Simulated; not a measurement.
Molecular dynamics, with input and output: SiH5Br (part 1 of 3)

- system: SiH5Br
- method: RKS PBE-D4/def2-SVP

It belongs to a series of runs on one base structure; here: dynamics from the highest image of the converged band.

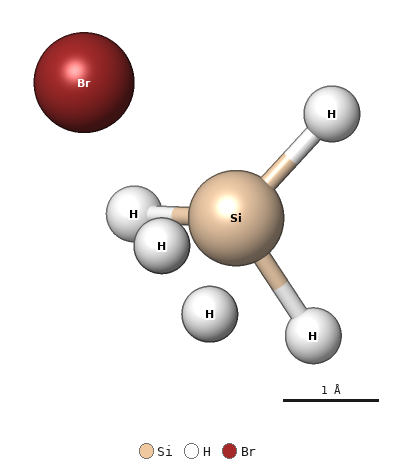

Figure 1. The structure as given in the input (ball-and-stick view, seen at a tilt). Bond lengths as drawn: H–Si 1.49 to 1.52 Å.

### The input
```yaml
crystal:
  periodic: [false, false, false]
  atoms:
    - { symbol: Si, position_ang: [-0.216849, 0.0, -0.046771] }
    - { symbol: H, position_ang: [0.097176, 0.0, 1.690293] }
    - { symbol: H, position_ang: [1.301262, 0.0, -0.003578] }
    - { symbol: H, position_ang: [-0.578863, 1.300951, -0.686573] }
    - { symbol: H, position_ang: [-0.578863, -1.300951, -0.686573] }
    - { symbol: Br, position_ang: [-2.618798, 0.0, 1.104552] }
    - { symbol: H, position_ang: [-0.817565, 0.0, 1.72265] }
basis:
  gaussian: { orbitals: def2-SVP }
hamiltonian:
  xc: pbe
  dispersion: d4
md:
  timestep: 0.5
  n_steps: 200
  ensemble: nve
  temperature: 100.0
  initial_velocities: maxwell_boltzmann
  seed: 9864
```

Launch command:
```bash
dft run input.yaml --threads 1 --pin off --max-ram 2048MiB --backend cpu --events-out ev --progress --plain --runs-dir out
```

### The program's output
```
Engine: dft, aarch64-unknown-linux-gnu
Functional definition: PBE
  parameter kappa = 0.804
  parameter beta = 0.06672455060314922
  exchange = pbe_x(kappa = kappa, mu = beta*pi^2/3)
  correlation = pbe_c(beta = beta)
831 factors; their error is unknown
mean field evaluation 1: about -77976.9325 eV, gradient 1.3e1 eV
mean field evaluation 2: about -77977.2843 eV, gradient 8.3e0 eV
mean field evaluation 4: about -77977.5213 eV, gradient 3.4e-1 eV
mean field evaluation 8: about -77977.4315 eV, gradient 2.8e-2 eV
mean field -77977.43148250 eV, -2865.6177519804 hartree, gradient 1.9e-5 eV, S^2 0.000000; 0 other end points of the search recorded, 0 dependent functions left out
the calculation of the forces begins
reference -77977.43151268 eV, -2865.6177530894 hartree; 27, 27 occupied and 48, 48 virtual orbitals, 831 factors
md step     0: t =     0.00 fs  T =   100.0 K  F+E_penalty+E_count = -77977.54653007 eV  E_kin = 0.064630 eV  conserved = -77977.48190007 eV  (25 SCF iters)
these checks for a lower state are left out or cut short: starts, cluster_reference, orbital_swaps, neighbouring_geometries, increment
831 factors; their error is unknown
mean field evaluation 16: about -77977.5207 eV, gradient 4.1e-1 eV
mean field -77977.43085634 eV, -2865.6177289695 hartree, gradient 2.5e-5 eV, S^2 0.000000; 0 other end points of the search recorded, 0 dependent functions left out
the calculation of the forces begins
reference -77977.43088651 eV, -2865.6177300781 hartree; 27, 27 occupied and 48, 48 virtual orbitals, 831 factors
md step     1: t =     0.50 fs  T =    98.8 K  F+E_penalty+E_count = -77977.54573796 eV  E_kin = 0.063849 eV  conserved = -77977.48188895 eV  (26 SCF iters)
[... from here on the SCF iterations and repeated set-up lines of each step are left out, up to the last step ...]
md step     2: t =     1.00 fs  T =    95.2 K  F+E_penalty+E_count = -77977.54341380 eV  E_kin = 0.061553 eV  conserved = -77977.48186091 eV  (26 SCF iters)
md step     3: t =     1.50 fs  T =    90.0 K  F+E_penalty+E_count = -77977.53998312 eV  E_kin = 0.058161 eV  conserved = -77977.48182162 eV  (27 SCF iters)
md step     4: t =     2.00 fs  T =    84.0 K  F+E_penalty+E_count = -77977.53604631 eV  E_kin = 0.054266 eV  conserved = -77977.48178014 eV  (27 SCF iters)
md step     5: t =     2.50 fs  T =    78.1 K  F+E_penalty+E_count = -77977.53224099 eV  E_kin = 0.050495 eV  conserved = -77977.48174620 eV  (26 SCF iters)
md step     6: t =     3.00 fs  T =    73.3 K  F+E_penalty+E_count = -77977.52909342 eV  E_kin = 0.047366 eV  conserved = -77977.48172696 eV  (27 SCF iters)
md step     7: t =     3.50 fs  T =    69.9 K  F+E_penalty+E_count = -77977.52690836 eV  E_kin = 0.045184 eV  conserved = -77977.48172453 eV  (27 SCF iters)
md step     8: t =     4.00 fs  T =    68.1 K  F+E_penalty+E_count = -77977.52573357 eV  E_kin = 0.043998 eV  conserved = -77977.48173593 eV  (27 SCF iters)
md step     9: t =     4.50 fs  T =    67.5 K  F+E_penalty+E_count = -77977.52540301 eV  E_kin = 0.043649 eV  conserved = -77977.48175404 eV  (27 SCF iters)
md step    10: t =     5.00 fs  T =    67.9 K  F+E_penalty+E_count = -77977.52563624 eV  E_kin = 0.043864 eV  conserved = -77977.48177176 eV  (27 SCF iters)
md step    11: t =     5.50 fs  T =    68.6 K  F+E_penalty+E_count = -77977.52614824 eV  E_kin = 0.044365 eV  conserved = -77977.48178349 eV  (27 SCF iters)
md step    12: t =     6.00 fs  T =    69.6 K  F+E_penalty+E_count = -77977.52673700 eV  E_kin = 0.044951 eV  conserved = -77977.48178643 eV  (26 SCF iters)
md step    13: t =     6.50 fs  T =    70.5 K  F+E_penalty+E_count = -77977.52733102 eV  E_kin = 0.045551 eV  conserved = -77977.48178025 eV  (26 SCF iters)
md step    14: t =     7.00 fs  T =    71.5 K  F+E_penalty+E_count = -77977.52799949 eV  E_kin = 0.046233 eV  conserved = -77977.48176629 eV  (27 SCF iters)
md step    15: t =     7.50 fs  T =    73.0 K  F+E_penalty+E_count = -77977.52893666 eV  E_kin = 0.047190 eV  conserved = -77977.48174631 eV  (26 SCF iters)
md step    16: t =     8.00 fs  T =    75.4 K  F+E_penalty+E_count = -77977.53043419 eV  E_kin = 0.048712 eV  conserved = -77977.48172267 eV  (26 SCF iters)
md step    17: t =     8.50 fs  T =    79.1 K  F+E_penalty+E_count = -77977.53284727 eV  E_kin = 0.051150 eV  conserved = -77977.48169748 eV  (26 SCF iters)
md step    18: t =     9.00 fs  T =    84.9 K  F+E_penalty+E_count = -77977.53656190 eV  E_kin = 0.054889 eV  conserved = -77977.48167268 eV  (25 SCF iters)
md step    19: t =     9.50 fs  T =    93.3 K  F+E_penalty+E_count = -77977.54196584 eV  E_kin = 0.060316 eV  conserved = -77977.48165027 eV  (27 SCF iters)
md step    20: t =    10.00 fs  T =   104.9 K  F+E_penalty+E_count = -77977.54942227 eV  E_kin = 0.067792 eV  conserved = -77977.48163060 eV  (26 SCF iters)
md step    21: t =    10.50 fs  T =   120.1 K  F+E_penalty+E_count = -77977.55925300 eV  E_kin = 0.077638 eV  conserved = -77977.48161511 eV  (27 SCF iters)
md step    22: t =    11.00 fs  T =   139.4 K  F+E_penalty+E_count = -77977.57172138 eV  E_kin = 0.090117 eV  conserved = -77977.48160457 eV  (27 SCF iters)
md step    23: t =    11.50 fs  T =   163.1 K  F+E_penalty+E_count = -77977.58702082 eV  E_kin = 0.105421 eV  conserved = -77977.48159978 eV  (26 SCF iters)
md step    24: t =    12.00 fs  T =   191.3 K  F+E_penalty+E_count = -77977.60526453 eV  E_kin = 0.123663 eV  conserved = -77977.48160158 eV  (27 SCF iters)
md step    25: t =    12.50 fs  T =   224.1 K  F+E_penalty+E_count = -77977.62647486 eV  E_kin = 0.144864 eV  conserved = -77977.48161098 eV  (26 SCF iters)
md step    26: t =    13.00 fs  T =   261.4 K  F+E_penalty+E_count = -77977.65056970 eV  E_kin = 0.168939 eV  conserved = -77977.48163026 eV  (26 SCF iters)
md step    27: t =    13.50 fs  T =   302.8 K  F+E_penalty+E_count = -77977.67733782 eV  E_kin = 0.195676 eV  conserved = -77977.48166217 eV  (25 SCF iters)
md step    28: t =    14.00 fs  T =   347.7 K  F+E_penalty+E_count = -77977.70640208 eV  E_kin = 0.224691 eV  conserved = -77977.48171123 eV  (26 SCF iters)
md step    29: t =    14.50 fs  T =   395.1 K  F+E_penalty+E_count = -77977.73716224 eV  E_kin = 0.255380 eV  conserved = -77977.48178272 eV  (26 SCF iters, 3 dispersion substeps)
md step    30: t =    15.00 fs  T =   443.8 K  F+E_penalty+E_count = -77977.76872289 eV  E_kin = 0.286839 eV  conserved = -77977.48188375 eV  (26 SCF iters, 3 dispersion substeps)
md step    31: t =    15.50 fs  T =   491.7 K  F+E_penalty+E_count = -77977.79981191 eV  E_kin = 0.317793 eV  conserved = -77977.48201875 eV  (26 SCF iters, 3 dispersion substeps)
md step    32: t =    16.00 fs  T =   536.2 K  F+E_penalty+E_count = -77977.82873059 eV  E_kin = 0.346543 eV  conserved = -77977.48218723 eV  (25 SCF iters, 3 dispersion substeps)
md step    33: t =    16.50 fs  T =   574.1 K  F+E_penalty+E_count = -77977.85339279 eV  E_kin = 0.371017 eV  conserved = -77977.48237584 eV  (26 SCF iters, 3 dispersion substeps)
md step    34: t =    17.00 fs  T =   601.9 K  F+E_penalty+E_count = -77977.87155036 eV  E_kin = 0.388998 eV  conserved = -77977.48255235 eV  (26 SCF iters, 3 dispersion substeps)
md step    35: t =    17.50 fs  T =   616.8 K  F+E_penalty+E_count = -77977.88129602 eV  E_kin = 0.398635 eV  conserved = -77977.48266080 eV  (26 SCF iters, 3 dispersion substeps)
md step    36: t =    18.00 fs  T =   617.7 K  F+E_penalty+E_count = -77977.88188331 eV  E_kin = 0.399252 eV  conserved = -77977.48263152 eV  (25 SCF iters, 3 dispersion substeps)
md step    37: t =    18.50 fs  T =   607.0 K  F+E_penalty+E_count = -77977.87470945 eV  E_kin = 0.392300 eV  conserved = -77977.48240911 eV  (26 SCF iters, 3 dispersion substeps)
md step    38: t =    19.00 fs  T =   591.1 K  F+E_penalty+E_count = -77977.86402298 eV  E_kin = 0.382022 eV  conserved = -77977.48200086 eV  (23 SCF iters, 3 dispersion substeps)
md step    39: t =    19.50 fs  T =   580.5 K  F+E_penalty+E_count = -77977.85668380 eV  E_kin = 0.375172 eV  conserved = -77977.48151225 eV  (25 SCF iters, 3 dispersion substeps)
md step    40: t =    20.00 fs  T =   587.0 K  F+E_penalty+E_count = -77977.86049137 eV  E_kin = 0.379361 eV  conserved = -77977.48112989 eV  (25 SCF iters, 3 dispersion substeps)
md step    41: t =    20.50 fs  T =   619.4 K  F+E_penalty+E_count = -77977.88137578 eV  E_kin = 0.400339 eV  conserved = -77977.48103660 eV  (25 SCF iters, 3 dispersion substeps)
md step    42: t =    21.00 fs  T =   679.9 K  F+E_penalty+E_count = -77977.92073903 eV  E_kin = 0.439443 eV  conserved = -77977.48129628 eV  (26 SCF iters, 3 dispersion substeps)
md step    43: t =    21.50 fs  T =   762.4 K  F+E_penalty+E_count = -77977.97455028 eV  E_kin = 0.492738 eV  conserved = -77977.48181262 eV  (26 SCF iters, 3 dispersion substeps)
md step    44: t =    22.00 fs  T =   854.7 K  F+E_penalty+E_count = -77978.03479769 eV  E_kin = 0.552409 eV  conserved = -77977.48238899 eV  (26 SCF iters, 3 dispersion substeps)
md step    45: t =    22.50 fs  T =   943.2 K  F+E_penalty+E_count = -77978.09241097 eV  E_kin = 0.609567 eV  conserved = -77977.48284391 eV  (26 SCF iters, 3 dispersion substeps)
md step    46: t =    23.00 fs  T =  1016.5 K  F+E_penalty+E_count = -77978.14002517 eV  E_kin = 0.656941 eV  conserved = -77977.48308456 eV  (26 SCF iters, 3 dispersion substeps)
md step    47: t =    23.50 fs  T =  1068.2 K  F+E_penalty+E_count = -77978.17347638 eV  E_kin = 0.690365 eV  conserved = -77977.48311110 eV  (25 SCF iters, 3 dispersion substeps)
md step    48: t =    24.00 fs  T =  1096.9 K  F+E_penalty+E_count = -77978.19191133 eV  E_kin = 0.708934 eV  conserved = -77977.48297769 eV  (25 SCF iters, 3 dispersion substeps)
md step    49: t =    24.50 fs  T =  1105.2 K  F+E_penalty+E_count = -77978.19704240 eV  E_kin = 0.714292 eV  conserved = -77977.48275075 eV  (25 SCF iters, 3 dispersion substeps)
md step    50: t =    25.00 fs  T =  1098.1 K  F+E_penalty+E_count = -77978.19216057 eV  E_kin = 0.709675 eV  conserved = -77977.48248555 eV  (26 SCF iters, 3 dispersion substeps)
md step    51: t =    25.50 fs  T =  1081.6 K  F+E_penalty+E_count = -77978.18128107 eV  E_kin = 0.699063 eV  conserved = -77977.48221766 eV  (27 SCF iters, 3 dispersion substeps)
md step    52: t =    26.00 fs  T =  1062.3 K  F+E_penalty+E_count = -77978.16855010 eV  E_kin = 0.686581 eV  conserved = -77977.48196921 eV  (26 SCF iters, 3 dispersion substeps)
md step    53: t =    26.50 fs  T =  1046.1 K  F+E_penalty+E_count = -77978.15786952 eV  E_kin = 0.676117 eV  conserved = -77977.48175240 eV  (27 SCF iters, 3 dispersion substeps)
md step    54: t =    27.00 fs  T =  1038.4 K  F+E_penalty+E_count = -77978.15266405 eV  E_kin = 0.671086 eV  conserved = -77977.48157782 eV  (26 SCF iters, 3 dispersion substeps)
md step    55: t =    27.50 fs  T =  1043.2 K  F+E_penalty+E_count = -77978.15569803 eV  E_kin = 0.674242 eV  conserved = -77977.48145617 eV  (26 SCF iters, 3 dispersion substeps)
md step    56: t =    28.00 fs  T =  1063.7 K  F+E_penalty+E_count = -77978.16889256 eV  E_kin = 0.687492 eV  conserved = -77977.48140069 eV  (24 SCF iters, 3 dispersion substeps)
md step    57: t =    28.50 fs  T =  1101.2 K  F+E_penalty+E_count = -77978.19311179 eV  E_kin = 0.711684 eV  conserved = -77977.48142778 eV  (26 SCF iters, 3 dispersion substeps)
md step    58: t =    29.00 fs  T =  1154.8 K  F+E_penalty+E_count = -77978.22791816 eV  E_kin = 0.746364 eV  conserved = -77977.48155393 eV  (25 SCF iters, 3 dispersion substeps)
md step    59: t =    29.50 fs  T =  1221.6 K  F+E_penalty+E_count = -77978.27133796 eV  E_kin = 0.789547 eV  conserved = -77977.48179121 eV  (25 SCF iters, 3 dispersion substeps)
md step    60: t =    30.00 fs  T =  1296.0 K  F+E_penalty+E_count = -77978.31972149 eV  E_kin = 0.837586 eV  conserved = -77977.48213565 eV  (25 SCF iters, 3 dispersion substeps)
md step    61: t =    30.50 fs  T =  1369.8 K  F+E_penalty+E_count = -77978.36785470 eV  E_kin = 0.885300 eV  conserved = -77977.48255473 eV  (25 SCF iters, 3 dispersion substeps)
md step    62: t =    31.00 fs  T =  1433.6 K  F+E_penalty+E_count = -77978.40951788 eV  E_kin = 0.926544 eV  conserved = -77977.48297416 eV  (25 SCF iters, 3 dispersion substeps)
md step    63: t =    31.50 fs  T =  1478.3 K  F+E_penalty+E_count = -77978.43867131 eV  E_kin = 0.955397 eV  conserved = -77977.48327461 eV  (25 SCF iters, 3 dispersion substeps)
md step    64: t =    32.00 fs  T =  1497.7 K  F+E_penalty+E_count = -77978.45128680 eV  E_kin = 0.967974 eV  conserved = -77977.48331257 eV  (25 SCF iters, 3 dispersion substeps)
md step    65: t =    32.50 fs  T =  1492.3 K  F+E_penalty+E_count = -77978.44745561 eV  E_kin = 0.964471 eV  conserved = -77977.48298446 eV  (25 SCF iters, 3 dispersion substeps)
md step    66: t =    33.00 fs  T =  1470.6 K  F+E_penalty+E_count = -77978.43278723 eV  E_kin = 0.950464 eV  conserved = -77977.48232301 eV  (25 SCF iters, 3 dispersion substeps)
md step    67: t =    33.50 fs  T =  1448.5 K  F+E_penalty+E_count = -77978.41771403 eV  E_kin = 0.936153 eV  conserved = -77977.48156057 eV  (25 SCF iters, 3 dispersion substeps)
md step    68: t =    34.00 fs  T =  1443.4 K  F+E_penalty+E_count = -77978.41392380 eV  E_kin = 0.932873 eV  conserved = -77977.48105114 eV  (25 SCF iters, 3 dispersion substeps)
md step    69: t =    34.50 fs  T =  1466.9 K  F+E_penalty+E_count = -77978.42911573 eV  E_kin = 0.948053 eV  conserved = -77977.48106299 eV  (25 SCF iters, 3 dispersion substeps)
md step    70: t =    35.00 fs  T =  1518.7 K  F+E_penalty+E_count = -77978.46313718 eV  E_kin = 0.981559 eV  conserved = -77977.48157853 eV  (25 SCF iters, 3 dispersion substeps)
md step    71: t =    35.50 fs  T =  1587.4 K  F+E_penalty+E_count = -77978.50822549 eV  E_kin = 1.025911 eV  conserved = -77977.48231433 eV  (25 SCF iters, 3 dispersion substeps)
md step    72: t =    36.00 fs  T =  1655.9 K  F+E_penalty+E_count = -77978.55312056 eV  E_kin = 1.070192 eV  conserved = -77977.48292832 eV  (25 SCF iters, 3 dispersion substeps)
md step    73: t =    36.50 fs  T =  1709.6 K  F+E_penalty+E_count = -77978.58813135 eV  E_kin = 1.104910 eV  conserved = -77977.48322113 eV  (25 SCF iters, 3 dispersion substeps)
md step    74: t =    37.00 fs  T =  1740.8 K  F+E_penalty+E_count = -77978.60823785 eV  E_kin = 1.125051 eV  conserved = -77977.48318661 eV  (25 SCF iters, 3 dispersion substeps)
md step    75: t =    37.50 fs  T =  1749.1 K  F+E_penalty+E_count = -77978.61338189 eV  E_kin = 1.130444 eV  conserved = -77977.48293791 eV  (25 SCF iters, 3 dispersion substeps)
md step    76: t =    38.00 fs  T =  1739.6 K  F+E_penalty+E_count = -77978.60691918 eV  E_kin = 1.124310 eV  conserved = -77977.48260898 eV  (22 SCF iters, 3 dispersion substeps)
md step    77: t =    38.50 fs  T =  1719.6 K  F+E_penalty+E_count = -77978.59364625 eV  E_kin = 1.111351 eV  conserved = -77977.48229540 eV  (25 SCF iters, 3 dispersion substeps)
md step    78: t =    39.00 fs  T =  1696.2 K  F+E_penalty+E_count = -77978.57831529 eV  E_kin = 1.096274 eV  conserved = -77977.48204165 eV  (26 SCF iters, 3 dispersion substeps)
md step    79: t =    39.50 fs  T =  1675.7 K  F+E_penalty+E_count = -77978.56488151 eV  E_kin = 1.083025 eV  conserved = -77977.48185646 eV  (26 SCF iters, 3 dispersion substeps)
md step    80: t =    40.00 fs  T =  1662.7 K  F+E_penalty+E_count = -77978.55630364 eV  E_kin = 1.074574 eV  conserved = -77977.48172943 eV  (26 SCF iters, 3 dispersion substeps)
md step    81: t =    40.50 fs  T =  1660.2 K  F+E_penalty+E_count = -77978.55462440 eV  E_kin = 1.072973 eV  conserved = -77977.48165142 eV  (26 SCF iters, 3 dispersion substeps)
md step    82: t =    41.00 fs  T =  1670.2 K  F+E_penalty+E_count = -77978.56108358 eV  E_kin = 1.079464 eV  conserved = -77977.48162001 eV  (26 SCF iters, 3 dispersion substeps)
md step    83: t =    41.50 fs  T =  1693.5 K  F+E_penalty+E_count = -77978.57614611 eV  E_kin = 1.094506 eV  conserved = -77977.48164001 eV  (26 SCF iters, 3 dispersion substeps)
md step    84: t =    42.00 fs  T =  1729.4 K  F+E_penalty+E_count = -77978.59941639 eV  E_kin = 1.117692 eV  conserved = -77977.48172408 eV  (26 SCF iters, 3 dispersion substeps)
md step    85: t =    42.50 fs  T =  1775.6 K  F+E_penalty+E_count = -77978.62946425 eV  E_kin = 1.147579 eV  conserved = -77977.48188492 eV  (26 SCF iters, 3 dispersion substeps)
md step    86: t =    43.00 fs  T =  1828.1 K  F+E_penalty+E_count = -77978.66365493 eV  E_kin = 1.181525 eV  conserved = -77977.48212991 eV  (26 SCF iters, 3 dispersion substeps)
md step    87: t =    43.50 fs  T =  1880.9 K  F+E_penalty+E_count = -77978.69809502 eV  E_kin = 1.215648 eV  conserved = -77977.48244716 eV  (26 SCF iters, 3 dispersion substeps)
md step    88: t =    44.00 fs  T =  1926.5 K  F+E_penalty+E_count = -77978.72786812 eV  E_kin = 1.245073 eV  conserved = -77977.48279501 eV  (26 SCF iters, 3 dispersion substeps)
md step    89: t =    44.50 fs  T =  1956.7 K  F+E_penalty+E_count = -77978.74773474 eV  E_kin = 1.264643 eV  conserved = -77977.48309153 eV  (26 SCF iters, 3 dispersion substeps)
md step    90: t =    45.00 fs  T =  1965.4 K  F+E_penalty+E_count = -77978.75343075 eV  E_kin = 1.270214 eV  conserved = -77977.48321644 eV  (26 SCF iters, 3 dispersion substeps)
md step    91: t =    45.50 fs  T =  1950.2 K  F+E_penalty+E_count = -77978.74347844 eV  E_kin = 1.260431 eV  conserved = -77977.48304759 eV  (26 SCF iters, 3 dispersion substeps)
md step    92: t =    46.00 fs  T =  1916.1 K  F+E_penalty+E_count = -77978.72093041 eV  E_kin = 1.238393 eV  conserved = -77977.48253715 eV  (26 SCF iters, 3 dispersion substeps)
md step    93: t =    46.50 fs  T =  1875.5 K  F+E_penalty+E_count = -77978.69391204 eV  E_kin = 1.212113 eV  conserved = -77977.48179871 eV  (23 SCF iters, 3 dispersion substeps)
md step    94: t =    47.00 fs  T =  1845.3 K  F+E_penalty+E_count = -77978.67375620 eV  E_kin = 1.192632 eV  conserved = -77977.48112413 eV  (25 SCF iters, 3 dispersion substeps)
md step    95: t =    47.50 fs  T =  1840.9 K  F+E_penalty+E_count = -77978.67061563 eV  E_kin = 1.189762 eV  conserved = -77977.48085398 eV  (25 SCF iters, 3 dispersion substeps)
md step    96: t =    48.00 fs  T =  1868.1 K  F+E_penalty+E_count = -77978.68849704 eV  E_kin = 1.207342 eV  conserved = -77977.48115468 eV  (24 SCF iters, 3 dispersion substeps)
md step    97: t =    48.50 fs  T =  1920.1 K  F+E_penalty+E_count = -77978.72287977 eV  E_kin = 1.240992 eV  conserved = -77977.48188807 eV  (24 SCF iters, 3 dispersion substeps)
md step    98: t =    49.00 fs  T =  1980.5 K  F+E_penalty+E_count = -77978.76270577 eV  E_kin = 1.279994 eV  conserved = -77977.48271131 eV  (24 SCF iters, 3 dispersion substeps)
md step    99: t =    49.50 fs  T =  2030.2 K  F+E_penalty+E_count = -77978.79539211 eV  E_kin = 1.312093 eV  conserved = -77977.48329873 eV  (24 SCF iters, 3 dispersion substeps)
md step   100: t =    50.00 fs  T =  2055.1 K  F+E_penalty+E_count = -77978.81170933 eV  E_kin = 1.328212 eV  conserved = -77977.48349780 eV  (24 SCF iters, 3 dispersion substeps)
md step   101: t =    50.50 fs  T =  2050.0 K  F+E_penalty+E_count = -77978.80821985 eV  E_kin = 1.324885 eV  conserved = -77977.48333465 eV  (25 SCF iters, 3 dispersion substeps)
md step   102: t =    51.00 fs  T =  2017.8 K  F+E_penalty+E_count = -77978.78705249 eV  E_kin = 1.304117 eV  conserved = -77977.48293523 eV  (25 SCF iters, 3 dispersion substeps)
md step   103: t =    51.50 fs  T =  1967.6 K  F+E_penalty+E_count = -77978.75410125 eV  E_kin = 1.271657 eV  conserved = -77977.48244377 eV  (25 SCF iters, 3 dispersion substeps)
md step   104: t =    52.00 fs  T =  1910.7 K  F+E_penalty+E_count = -77978.71685024 eV  E_kin = 1.234874 eV  conserved = -77977.48197607 eV  (26 SCF iters, 3 dispersion substeps)
md step   105: t =    52.50 fs  T =  1858.2 K  F+E_penalty+E_count = -77978.68255570 eV  E_kin = 1.200949 eV  conserved = -77977.48160715 eV  (26 SCF iters, 3 dispersion substeps)
md step   106: t =    53.00 fs  T =  1819.1 K  F+E_penalty+E_count = -77978.65703889 eV  E_kin = 1.175668 eV  conserved = -77977.48137129 eV  (26 SCF iters, 3 dispersion substeps)
```

Cost: the PBE-D4/def2-SVP dynamics run behind this (7 atoms in its input) took 5.9 min of wall time on one thread of Arm Neoverse V1, with a peak memory of 0.13 GiB. The host was shared with other jobs. The program was a development build.
